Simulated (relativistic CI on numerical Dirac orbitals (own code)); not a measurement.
Relativistic CI calculation, with input and output: Lu³⁺

System: Lu³⁺.
Method: Dirac-Coulomb-Breit CI, KLI orbitals optimised for each configuration, model QED (radiative potential, 1s self-energy scaled to tabulated hydrogen-like ionisation energies), multiplet model of core-to-valence dipole absorption in a parametric crystal field (relativistic CI on numerical Dirac orbitals, in-house).

## Input
```
atom Lu  Z=71  charge=3  electrons=68
nucleus A=175  rms_radius_fm=5.3700
hamiltonian dirac-coulomb  breit=on  qed=on  c_scale=1
orbitals kli  potential=per-configuration
slater_scale 1
correlation none
mixing on
configurations
  [Xe] 4f14
  [He] 2s2 2p5 3s2 3p6 3d10 4s2 4p6 4d10 4f14 5s2 5p6 5d
end
absorption L2,3 T=10 lorentz=7.5 gauss=1
crystal_field D3d 10Dq=21400 Dsigma=-120 Dtau=-230
```

Hardware: 1 CPU thread, shared host.

The program writes its results to a structured record and prints no log; tables and figures of this report are taken from that record.

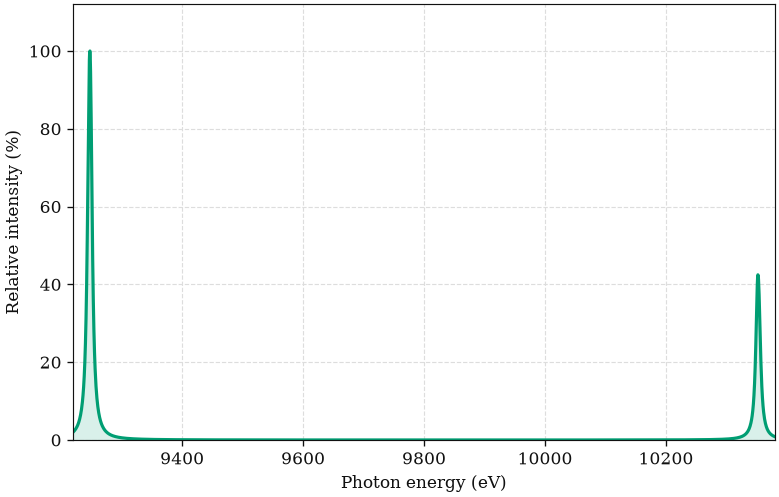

Figure 1. L₂,₃ X-ray absorption of Lu IV (Lu³⁺), [Xe] 4f¹⁴, in a field of D3d symmetry with 10Dq = 21,400, Dσ = −120, Dτ = −230 cm⁻¹. Multiplet model: relativistic Dirac–Coulomb–Breit theory, one configuration a step, Slater integrals scaled by 1, 10 K, Voigt broadening (Lorentzian 7.5 eV, Gaussian 1 eV full widths), computed with a radial Dirac CI code. The main maxima lie at 9247.3 eV (100) and 10352.2 eV (42), heights in % of the largest; the centroid is at 9575.4 eV. The lower edge holds 0.70 of the intensity (branching ratio, edges parted at 9800 eV), and the core spin-orbit splitting of the orbitals is 1130 eV. The ground state has S = 0.00.

## Summary

- outcome: converged

## Notes

Caveats: free-ion energies, so absolute edge positions are off by a few eV from solids.
